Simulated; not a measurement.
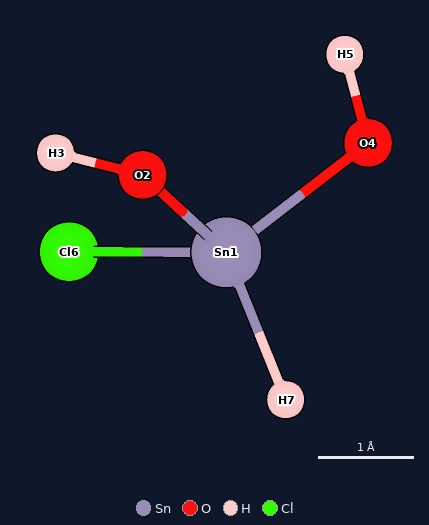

Fig. 1: The input geometry (ball-and-stick view, seen at a tilt; atoms are numbered from 1 in the order of the input). Sticks mark near contacts.

## Molecular dynamics of SnH3ClO2 (part 1 of 4)

SnH3ClO2, computed with RKS PBE0-D4/def2-SVP.

It belongs to a series of runs on one base structure; here: dynamics from the start. Figures and captions count atoms from 1; the log counts them from 0 in places.

The program's output
```
Engine: dft, aarch64-unknown-linux-gnu
Functional definition: PBE0
  parameter a = 0.25
  parameter kappa = 0.804
  parameter beta = 0.06672455060314922
  exchange = (1 - a)*pbe_x(kappa = kappa, mu = beta*pi^2/3) + a*exact_x
  correlation = pbe_c(beta = beta)
982 factors; integrals over basis functions are off by at most 3.0e-4 eV
mean field evaluation 1: about -22474.3810 eV, gradient 6.9e1 eV
mean field evaluation 2: about -22446.1244 eV, gradient 1.3e2 eV
mean field evaluation 4: about -22482.9592 eV, gradient 5.3e0 eV
mean field evaluation 8: about -22483.0305 eV, gradient 1.5e-1 eV
mean field -22483.03053817 eV, -826.2361327324 hartree, gradient 3.6e-5 eV, S^2 0.000000; 0 other end points of the search recorded, 0 dependent functions left out
the calculation of the forces begins
reference -22483.03056593 eV, -826.2361337524 hartree; 29, 29 occupied and 58, 58 virtual orbitals, 982 factors
md step     0: t =     0.00 fs  T =  2000.0 K  F+E_penalty+E_count = -22483.15937239 eV  E_kin = 1.292600 eV  conserved = -22481.86677240 eV  (25 SCF iters)
these checks for a lower state are left out or cut short: starts, cluster_reference, orbital_swaps, neighbouring_geometries, increment
982 factors; integrals over basis functions are off by at most 2.9e-4 eV
mean field evaluation 16: about -22482.9560 eV, gradient 2.9e0 eV
mean field -22482.97655843 eV, -826.2341490135 hartree, gradient 2.3e-5 eV, S^2 0.000000; 0 other end points of the search recorded, 0 dependent functions left out
the calculation of the forces begins
reference -22482.97658616 eV, -826.2341500326 hartree; 29, 29 occupied and 58, 58 virtual orbitals, 982 factors
md step     1: t =     0.50 fs  T =  1916.2 K  F+E_penalty+E_count = -22483.10537574 eV  E_kin = 1.238417 eV  conserved = -22481.86695910 eV  (27 SCF iters, 3 dispersion substeps)
[... from here on the SCF iterations and repeated set-up lines of each step are left out, up to the last step ...]
md step     2: t =     1.00 fs  T =  1699.1 K  F+E_penalty+E_count = -22482.95997607 eV  E_kin = 1.098132 eV  conserved = -22481.86184361 eV  (27 SCF iters, 3 dispersion substeps)
md step     3: t =     1.50 fs  T =  1477.1 K  F+E_penalty+E_count = -22482.80880508 eV  E_kin = 0.954636 eV  conserved = -22481.85416929 eV  (27 SCF iters, 3 dispersion substeps)
md step     4: t =     2.00 fs  T =  1413.0 K  F+E_penalty+E_count = -22482.76583112 eV  E_kin = 0.913190 eV  conserved = -22481.85264111 eV  (27 SCF iters, 3 dispersion substeps)
md step     5: t =     2.50 fs  T =  1537.6 K  F+E_penalty+E_count = -22482.85291562 eV  E_kin = 0.993735 eV  conserved = -22481.85918111 eV  (27 SCF iters, 3 dispersion substeps)
md step     6: t =     3.00 fs  T =  1715.8 K  F+E_penalty+E_count = -22482.97449465 eV  E_kin = 1.108925 eV  conserved = -22481.86556920 eV  (27 SCF iters, 3 dispersion substeps)
md step     7: t =     3.50 fs  T =  1797.5 K  F+E_penalty+E_count = -22483.02849183 eV  E_kin = 1.161730 eV  conserved = -22481.86676136 eV  (27 SCF iters, 3 dispersion substeps)
md step     8: t =     4.00 fs  T =  1733.6 K  F+E_penalty+E_count = -22482.98482312 eV  E_kin = 1.120432 eV  conserved = -22481.86439083 eV  (27 SCF iters, 3 dispersion substeps)
md step     9: t =     4.50 fs  T =  1561.7 K  F+E_penalty+E_count = -22482.87061389 eV  E_kin = 1.009335 eV  conserved = -22481.86127920 eV  (28 SCF iters, 3 dispersion substeps)
md step    10: t =     5.00 fs  T =  1347.7 K  F+E_penalty+E_count = -22482.72983398 eV  E_kin = 0.871031 eV  conserved = -22481.85880336 eV  (32 SCF iters, 3 dispersion substeps)
md step    11: t =     5.50 fs  T =  1149.5 K  F+E_penalty+E_count = -22482.60014469 eV  E_kin = 0.742902 eV  conserved = -22481.85724288 eV  (32 SCF iters, 3 dispersion substeps)
md step    12: t =     6.00 fs  T =  1005.5 K  F+E_penalty+E_count = -22482.50633433 eV  E_kin = 0.649831 eV  conserved = -22481.85650366 eV  (31 SCF iters, 3 dispersion substeps)
md step    13: t =     6.50 fs  T =   934.5 K  F+E_penalty+E_count = -22482.46046612 eV  E_kin = 0.603979 eV  conserved = -22481.85648681 eV  (32 SCF iters, 3 dispersion substeps)
md step    14: t =     7.00 fs  T =   937.2 K  F+E_penalty+E_count = -22482.46289056 eV  E_kin = 0.605686 eV  conserved = -22481.85720482 eV  (32 SCF iters, 3 dispersion substeps)
md step    15: t =     7.50 fs  T =   995.4 K  F+E_penalty+E_count = -22482.50208142 eV  E_kin = 0.643309 eV  conserved = -22481.85877266 eV  (32 SCF iters, 3 dispersion substeps)
md step    16: t =     8.00 fs  T =  1071.0 K  F+E_penalty+E_count = -22482.55344117 eV  E_kin = 0.692173 eV  conserved = -22481.86126842 eV  (28 SCF iters, 3 dispersion substeps)
md step    17: t =     8.50 fs  T =  1106.5 K  F+E_penalty+E_count = -22482.57947456 eV  E_kin = 0.715142 eV  conserved = -22481.86433220 eV  (26 SCF iters, 3 dispersion substeps)
md step    18: t =     9.00 fs  T =  1038.5 K  F+E_penalty+E_count = -22482.53760304 eV  E_kin = 0.671164 eV  conserved = -22481.86643949 eV  (28 SCF iters, 3 dispersion substeps)
md step    19: t =     9.50 fs  T =   836.4 K  F+E_penalty+E_count = -22482.40527253 eV  E_kin = 0.540540 eV  conserved = -22481.86473228 eV  (28 SCF iters, 3 dispersion substeps)
md step    20: t =    10.00 fs  T =   560.2 K  F+E_penalty+E_count = -22482.22009308 eV  E_kin = 0.362063 eV  conserved = -22481.85803001 eV  (28 SCF iters, 3 dispersion substeps)
md step    21: t =    10.50 fs  T =   364.8 K  F+E_penalty+E_count = -22482.08775701 eV  E_kin = 0.235782 eV  conserved = -22481.85197540 eV  (30 SCF iters, 3 dispersion substeps)
md step    22: t =    11.00 fs  T =   374.8 K  F+E_penalty+E_count = -22482.09638618 eV  E_kin = 0.242212 eV  conserved = -22481.85417393 eV  (29 SCF iters, 3 dispersion substeps)
md step    23: t =    11.50 fs  T =   545.8 K  F+E_penalty+E_count = -22482.21445261 eV  E_kin = 0.352772 eV  conserved = -22481.86168105 eV  (29 SCF iters, 3 dispersion substeps)
md step    24: t =    12.00 fs  T =   717.0 K  F+E_penalty+E_count = -22482.32955423 eV  E_kin = 0.463370 eV  conserved = -22481.86618395 eV  (28 SCF iters, 3 dispersion substeps)
md step    25: t =    12.50 fs  T =   771.9 K  F+E_penalty+E_count = -22482.36452332 eV  E_kin = 0.498857 eV  conserved = -22481.86566675 eV  (29 SCF iters, 3 dispersion substeps)
md step    26: t =    13.00 fs  T =   700.8 K  F+E_penalty+E_count = -22482.31568378 eV  E_kin = 0.452896 eV  conserved = -22481.86278821 eV  (31 SCF iters, 3 dispersion substeps)
md step    27: t =    13.50 fs  T =   557.3 K  F+E_penalty+E_count = -22482.22005635 eV  E_kin = 0.360174 eV  conserved = -22481.85988249 eV  (31 SCF iters, 3 dispersion substeps)
md step    28: t =    14.00 fs  T =   405.6 K  F+E_penalty+E_count = -22482.11992973 eV  E_kin = 0.262109 eV  conserved = -22481.85782035 eV  (32 SCF iters, 3 dispersion substeps)
md step    29: t =    14.50 fs  T =   294.7 K  F+E_penalty+E_count = -22482.04713241 eV  E_kin = 0.190456 eV  conserved = -22481.85667608 eV  (32 SCF iters, 3 dispersion substeps)
md step    30: t =    15.00 fs  T =   253.3 K  F+E_penalty+E_count = -22482.02002093 eV  E_kin = 0.163702 eV  conserved = -22481.85631908 eV  (32 SCF iters, 3 dispersion substeps)
md step    31: t =    15.50 fs  T =   290.7 K  F+E_penalty+E_count = -22482.04454510 eV  E_kin = 0.187876 eV  conserved = -22481.85666918 eV  (32 SCF iters, 3 dispersion substeps)
md step    32: t =    16.00 fs  T =   398.3 K  F+E_penalty+E_count = -22482.11519109 eV  E_kin = 0.257427 eV  conserved = -22481.85776437 eV  (32 SCF iters, 3 dispersion substeps)
md step    33: t =    16.50 fs  T =   549.1 K  F+E_penalty+E_count = -22482.21459543 eV  E_kin = 0.354874 eV  conserved = -22481.85972154 eV  (32 SCF iters, 3 dispersion substeps)
md step    34: t =    17.00 fs  T =   696.3 K  F+E_penalty+E_count = -22482.31256308 eV  E_kin = 0.450036 eV  conserved = -22481.86252713 eV  (31 SCF iters, 3 dispersion substeps)
md step    35: t =    17.50 fs  T =   777.5 K  F+E_penalty+E_count = -22482.36800977 eV  E_kin = 0.502515 eV  conserved = -22481.86549492 eV  (26 SCF iters, 3 dispersion substeps)
md step    36: t =    18.00 fs  T =   735.7 K  F+E_penalty+E_count = -22482.34196216 eV  E_kin = 0.475456 eV  conserved = -22481.86650593 eV  (28 SCF iters, 3 dispersion substeps)
md step    37: t =    18.50 fs  T =   569.2 K  F+E_penalty+E_count = -22482.23053095 eV  E_kin = 0.367882 eV  conserved = -22481.86264906 eV  (27 SCF iters, 3 dispersion substeps)
md step    38: t =    19.00 fs  T =   383.2 K  F+E_penalty+E_count = -22482.10253650 eV  E_kin = 0.247632 eV  conserved = -22481.85490411 eV  (28 SCF iters, 3 dispersion substeps)
md step    39: t =    19.50 fs  T =   346.2 K  F+E_penalty+E_count = -22482.07519251 eV  E_kin = 0.223773 eV  conserved = -22481.85141930 eV  (29 SCF iters, 3 dispersion substeps)
md step    40: t =    20.00 fs  T =   528.3 K  F+E_penalty+E_count = -22482.19838197 eV  E_kin = 0.341448 eV  conserved = -22481.85693443 eV  (29 SCF iters, 3 dispersion substeps)
md step    41: t =    20.50 fs  T =   816.7 K  F+E_penalty+E_count = -22482.39228771 eV  E_kin = 0.527859 eV  conserved = -22481.86442884 eV  (28 SCF iters, 3 dispersion substeps)
md step    42: t =    21.00 fs  T =  1042.6 K  F+E_penalty+E_count = -22482.54084840 eV  E_kin = 0.673822 eV  conserved = -22481.86702636 eV  (27 SCF iters, 3 dispersion substeps)
md step    43: t =    21.50 fs  T =  1126.2 K  F+E_penalty+E_count = -22482.59311815 eV  E_kin = 0.727859 eV  conserved = -22481.86525946 eV  (31 SCF iters, 3 dispersion substeps)
md step    44: t =    22.00 fs  T =  1088.5 K  F+E_penalty+E_count = -22482.56564925 eV  E_kin = 0.703495 eV  conserved = -22481.86215435 eV  (31 SCF iters, 3 dispersion substeps)
md step    45: t =    22.50 fs  T =   992.6 K  F+E_penalty+E_count = -22482.50103410 eV  E_kin = 0.641545 eV  conserved = -22481.85948904 eV  (32 SCF iters, 3 dispersion substeps)
md step    46: t =    23.00 fs  T =   899.6 K  F+E_penalty+E_count = -22482.43916942 eV  E_kin = 0.581430 eV  conserved = -22481.85773946 eV  (32 SCF iters, 3 dispersion substeps)
md step    47: t =    23.50 fs  T =   852.0 K  F+E_penalty+E_count = -22482.40750298 eV  E_kin = 0.550644 eV  conserved = -22481.85685874 eV  (32 SCF iters, 3 dispersion substeps)
md step    48: t =    24.00 fs  T =   871.9 K  F+E_penalty+E_count = -22482.42022269 eV  E_kin = 0.563482 eV  conserved = -22481.85674033 eV  (32 SCF iters, 3 dispersion substeps)
md step    49: t =    24.50 fs  T =   962.2 K  F+E_penalty+E_count = -22482.47925148 eV  E_kin = 0.621872 eV  conserved = -22481.85737946 eV  (32 SCF iters, 3 dispersion substeps)
md step    50: t =    25.00 fs  T =  1106.9 K  F+E_penalty+E_count = -22482.57428316 eV  E_kin = 0.715401 eV  conserved = -22481.85888256 eV  (32 SCF iters, 3 dispersion substeps)
md step    51: t =    25.50 fs  T =  1269.3 K  F+E_penalty+E_count = -22482.68166451 eV  E_kin = 0.820318 eV  conserved = -22481.86134666 eV  (32 SCF iters, 3 dispersion substeps)
md step    52: t =    26.00 fs  T =  1392.2 K  F+E_penalty+E_count = -22482.76423851 eV  E_kin = 0.899765 eV  conserved = -22481.86447333 eV  (31 SCF iters, 3 dispersion substeps)
md step    53: t =    26.50 fs  T =  1410.2 K  F+E_penalty+E_count = -22482.77823259 eV  E_kin = 0.911411 eV  conserved = -22481.86682155 eV  (28 SCF iters, 3 dispersion substeps)
md step    54: t =    27.00 fs  T =  1287.2 K  F+E_penalty+E_count = -22482.69740925 eV  E_kin = 0.831948 eV  conserved = -22481.86546105 eV  (28 SCF iters, 3 dispersion substeps)
md step    55: t =    27.50 fs  T =  1076.9 K  F+E_penalty+E_count = -22482.55480202 eV  E_kin = 0.696016 eV  conserved = -22481.85878599 eV  (27 SCF iters, 3 dispersion substeps)
md step    56: t =    28.00 fs  T =   935.2 K  F+E_penalty+E_count = -22482.45663415 eV  E_kin = 0.604450 eV  conserved = -22481.85218391 eV  (28 SCF iters, 3 dispersion substeps)
md step    57: t =    28.50 fs  T =   998.1 K  F+E_penalty+E_count = -22482.49909646 eV  E_kin = 0.645097 eV  conserved = -22481.85399928 eV  (29 SCF iters, 3 dispersion substeps)
md step    58: t =    29.00 fs  T =  1229.1 K  F+E_penalty+E_count = -22482.65619784 eV  E_kin = 0.794388 eV  conserved = -22481.86180979 eV  (28 SCF iters, 3 dispersion substeps)
md step    59: t =    29.50 fs  T =  1462.1 K  F+E_penalty+E_count = -22482.81164281 eV  E_kin = 0.944945 eV  conserved = -22481.86669779 eV  (28 SCF iters, 3 dispersion substeps)
md step    60: t =    30.00 fs  T =  1572.4 K  F+E_penalty+E_count = -22482.88248644 eV  E_kin = 1.016270 eV  conserved = -22481.86621598 eV  (28 SCF iters, 3 dispersion substeps)
md step    61: t =    30.50 fs  T =  1548.4 K  F+E_penalty+E_count = -22482.86389630 eV  E_kin = 1.000733 eV  conserved = -22481.86316307 eV  (28 SCF iters, 3 dispersion substeps)
md step    62: t =    31.00 fs  T =  1446.6 K  F+E_penalty+E_count = -22482.79503885 eV  E_kin = 0.934948 eV  conserved = -22481.86009077 eV  (31 SCF iters, 3 dispersion substeps)
md step    63: t =    31.50 fs  T =  1334.6 K  F+E_penalty+E_count = -22482.72050282 eV  E_kin = 0.862544 eV  conserved = -22481.85795923 eV  (31 SCF iters, 3 dispersion substeps)
md step    64: t =    32.00 fs  T =  1262.9 K  F+E_penalty+E_count = -22482.67303040 eV  E_kin = 0.816184 eV  conserved = -22481.85684609 eV  (32 SCF iters, 3 dispersion substeps)
md step    65: t =    32.50 fs  T =  1259.0 K  F+E_penalty+E_count = -22482.67030263 eV  E_kin = 0.813705 eV  conserved = -22481.85659733 eV  (32 SCF iters, 3 dispersion substeps)
md step    66: t =    33.00 fs  T =  1329.5 K  F+E_penalty+E_count = -22482.71632705 eV  E_kin = 0.859225 eV  conserved = -22481.85710240 eV  (27 SCF iters, 3 dispersion substeps)
md step    67: t =    33.50 fs  T =  1461.4 K  F+E_penalty+E_count = -22482.80286486 eV  E_kin = 0.944502 eV  conserved = -22481.85836319 eV  (29 SCF iters, 3 dispersion substeps)
md step    68: t =    34.00 fs  T =  1623.4 K  F+E_penalty+E_count = -22482.90963777 eV  E_kin = 1.049190 eV  conserved = -22481.86044789 eV  (29 SCF iters, 3 dispersion substeps)
md step    69: t =    34.50 fs  T =  1765.2 K  F+E_penalty+E_count = -22483.00411064 eV  E_kin = 1.140830 eV  conserved = -22481.86328052 eV  (28 SCF iters, 3 dispersion substeps)
md step    70: t =    35.00 fs  T =  1823.0 K  F+E_penalty+E_count = -22483.04433123 eV  E_kin = 1.178210 eV  conserved = -22481.86612113 eV  (28 SCF iters, 3 dispersion substeps)
md step    71: t =    35.50 fs  T =  1741.7 K  F+E_penalty+E_count = -22482.99252850 eV  E_kin = 1.125636 eV  conserved = -22481.86689242 eV  (27 SCF iters, 3 dispersion substeps)
md step    72: t =    36.00 fs  T =  1522.7 K  F+E_penalty+E_count = -22482.84708599 eV  E_kin = 0.984140 eV  conserved = -22481.86294575 eV  (27 SCF iters, 3 dispersion substeps)
md step    73: t =    36.50 fs  T =  1269.9 K  F+E_penalty+E_count = -22482.67628948 eV  E_kin = 0.820752 eV  conserved = -22481.85553745 eV  (26 SCF iters, 3 dispersion substeps)
md step    74: t =    37.00 fs  T =  1143.1 K  F+E_penalty+E_count = -22482.59118149 eV  E_kin = 0.738783 eV  conserved = -22481.85239809 eV  (27 SCF iters, 3 dispersion substeps)
md step    75: t =    37.50 fs  T =  1205.3 K  F+E_penalty+E_count = -22482.63658835 eV  E_kin = 0.779015 eV  conserved = -22481.85757286 eV  (27 SCF iters, 3 dispersion substeps)
md step    76: t =    38.00 fs  T =  1351.6 K  F+E_penalty+E_count = -22482.73792672 eV  E_kin = 0.873565 eV  conserved = -22481.86436195 eV  (28 SCF iters, 3 dispersion substeps)
md step    77: t =    38.50 fs  T =  1429.4 K  F+E_penalty+E_count = -22482.79032735 eV  E_kin = 0.923814 eV  conserved = -22481.86651368 eV  (28 SCF iters, 3 dispersion substeps)
md step    78: t =    39.00 fs  T =  1371.1 K  F+E_penalty+E_count = -22482.75077374 eV  E_kin = 0.886150 eV  conserved = -22481.86462399 eV  (27 SCF iters, 3 dispersion substeps)
md step    79: t =    39.50 fs  T =  1202.3 K  F+E_penalty+E_count = -22482.63860122 eV  E_kin = 0.777046 eV  conserved = -22481.86155535 eV  (27 SCF iters, 3 dispersion substeps)
md step    80: t =    40.00 fs  T =   986.0 K  F+E_penalty+E_count = -22482.49621989 eV  E_kin = 0.637231 eV  conserved = -22481.85898871 eV  (28 SCF iters, 3 dispersion substeps)
md step    81: t =    40.50 fs  T =   780.9 K  F+E_penalty+E_count = -22482.36207219 eV  E_kin = 0.504713 eV  conserved = -22481.85735926 eV  (32 SCF iters, 3 dispersion substeps)
md step    82: t =    41.00 fs  T =   626.9 K  F+E_penalty+E_count = -22482.26171730 eV  E_kin = 0.405134 eV  conserved = -22481.85658335 eV  (32 SCF iters, 3 dispersion substeps)
md step    83: t =    41.50 fs  T =   543.4 K  F+E_penalty+E_count = -22482.20771091 eV  E_kin = 0.351212 eV  conserved = -22481.85649847 eV  (29 SCF iters, 3 dispersion substeps)
md step    84: t =    42.00 fs  T =   533.0 K  F+E_penalty+E_count = -22482.20151982 eV  E_kin = 0.344500 eV  conserved = -22481.85702019 eV  (29 SCF iters, 3 dispersion substeps)
md step    85: t =    42.50 fs  T =   582.7 K  F+E_penalty+E_count = -22482.23475257 eV  E_kin = 0.376584 eV  conserved = -22481.85816901 eV  (29 SCF iters, 3 dispersion substeps)
md step    86: t =    43.00 fs  T =   664.0 K  F+E_penalty+E_count = -22482.28916881 eV  E_kin = 0.429149 eV  conserved = -22481.86001957 eV  (28 SCF iters, 3 dispersion substeps)
md step    87: t =    43.50 fs  T =   733.2 K  F+E_penalty+E_count = -22482.33637011 eV  E_kin = 0.473867 eV  conserved = -22481.86250324 eV  (28 SCF iters, 3 dispersion substeps)
md step    88: t =    44.00 fs  T =   735.7 K  F+E_penalty+E_count = -22482.34043580 eV  E_kin = 0.475514 eV  conserved = -22481.86492227 eV  (28 SCF iters, 3 dispersion substeps)
md step    89: t =    44.50 fs  T =   627.0 K  F+E_penalty+E_count = -22482.27060640 eV  E_kin = 0.405243 eV  conserved = -22481.86536334 eV  (27 SCF iters, 3 dispersion substeps)
md step    90: t =    45.00 fs  T =   416.0 K  F+E_penalty+E_count = -22482.13040118 eV  E_kin = 0.268872 eV  conserved = -22481.86152959 eV  (28 SCF iters, 3 dispersion substeps)
md step    91: t =    45.50 fs  T =   203.4 K  F+E_penalty+E_count = -22481.98627400 eV  E_kin = 0.131430 eV  conserved = -22481.85484429 eV  (27 SCF iters, 3 dispersion substeps)
md step    92: t =    46.00 fs  T =   134.1 K  F+E_penalty+E_count = -22481.93898728 eV  E_kin = 0.086642 eV  conserved = -22481.85234524 eV  (27 SCF iters, 3 dispersion substeps)
md step    93: t =    46.50 fs  T =   258.4 K  F+E_penalty+E_count = -22482.02436660 eV  E_kin = 0.166998 eV  conserved = -22481.85736878 eV  (32 SCF iters, 3 dispersion substeps)
md step    94: t =    47.00 fs  T =   472.8 K  F+E_penalty+E_count = -22482.16930059 eV  E_kin = 0.305569 eV  conserved = -22481.86373184 eV  (31 SCF iters, 3 dispersion substeps)
md step    95: t =    47.50 fs  T =   632.6 K  F+E_penalty+E_count = -22482.27467063 eV  E_kin = 0.408875 eV  conserved = -22481.86579567 eV  (31 SCF iters, 3 dispersion substeps)
md step    96: t =    48.00 fs  T =   672.9 K  F+E_penalty+E_count = -22482.29897265 eV  E_kin = 0.434886 eV  conserved = -22481.86408666 eV  (31 SCF iters, 3 dispersion substeps)
md step    97: t =    48.50 fs  T =   615.4 K  F+E_penalty+E_count = -22482.25897583 eV  E_kin = 0.397735 eV  conserved = -22481.86124096 eV  (31 SCF iters, 3 dispersion substeps)
md step    98: t =    49.00 fs  T =   517.9 K  F+E_penalty+E_count = -22482.19356266 eV  E_kin = 0.334707 eV  conserved = -22481.85885601 eV  (31 SCF iters, 3 dispersion substeps)
md step    99: t =    49.50 fs  T =   434.4 K  F+E_penalty+E_count = -22482.13814761 eV  E_kin = 0.280779 eV  conserved = -22481.85736831 eV  (31 SCF iters, 3 dispersion substeps)
md step   100: t =    50.00 fs  T =   401.1 K  F+E_penalty+E_count = -22482.11592267 eV  E_kin = 0.259223 eV  conserved = -22481.85669946 eV  (32 SCF iters, 3 dispersion substeps)
md step   101: t =    50.50 fs  T =   434.9 K  F+E_penalty+E_count = -22482.13772460 eV  E_kin = 0.281054 eV  conserved = -22481.85667082 eV  (32 SCF iters, 3 dispersion substeps)
md step   102: t =    51.00 fs  T =   536.9 K  F+E_penalty+E_count = -22482.20419338 eV  E_kin = 0.347027 eV  conserved = -22481.85716684 eV  (32 SCF iters, 3 dispersion substeps)
md step   103: t =    51.50 fs  T =   695.1 K  F+E_penalty+E_count = -22482.30743059 eV  E_kin = 0.449244 eV  conserved = -22481.85818633 eV  (32 SCF iters, 3 dispersion substeps)
md step   104: t =    52.00 fs  T =   884.1 K  F+E_penalty+E_count = -22482.43123924 eV  E_kin = 0.571408 eV  conserved = -22481.85983095 eV  (32 SCF iters, 3 dispersion substeps)
md step   105: t =    52.50 fs  T =  1064.7 K  F+E_penalty+E_count = -22482.55026107 eV  E_kin = 0.688115 eV  conserved = -22481.86214584 eV  (31 SCF iters, 3 dispersion substeps)
md step   106: t =    53.00 fs  T =  1185.4 K  F+E_penalty+E_count = -22482.63075496 eV  E_kin = 0.766121 eV  conserved = -22481.86463408 eV  (31 SCF iters, 3 dispersion substeps)
md step   107: t =    53.50 fs  T =  1198.8 K  F+E_penalty+E_count = -22482.64031069 eV  E_kin = 0.774770 eV  conserved = -22481.86554025 eV  (31 SCF iters, 3 dispersion substeps)
md step   108: t =    54.00 fs  T =  1102.7 K  F+E_penalty+E_count = -22482.57505212 eV  E_kin = 0.712692 eV  conserved = -22481.86235975 eV  (31 SCF iters, 3 dispersion substeps)
md step   109: t =    54.50 fs  T =   984.2 K  F+E_penalty+E_count = -22482.49190002 eV  E_kin = 0.636058 eV  conserved = -22481.85584174 eV  (31 SCF iters, 3 dispersion substeps)
md step   110: t =    55.00 fs  T =   984.6 K  F+E_penalty+E_count = -22482.48921393 eV  E_kin = 0.636350 eV  conserved = -22481.85286442 eV  (27 SCF iters, 3 dispersion substeps)
```

Time and hardware: the PBE0-D4/def2-SVP dynamics run behind this (7 atoms in its input) needed 19 min of wall time on 2 threads of Arm Neoverse V1, with a peak memory of 0.19 GiB. Launch command: `dft run input.yaml --threads 2 --pin off --max-ram 3072MiB --backend cpu --events-out ev --progress --plain --runs-dir out`. The host was shared, so the time is rough. The program was a development build.
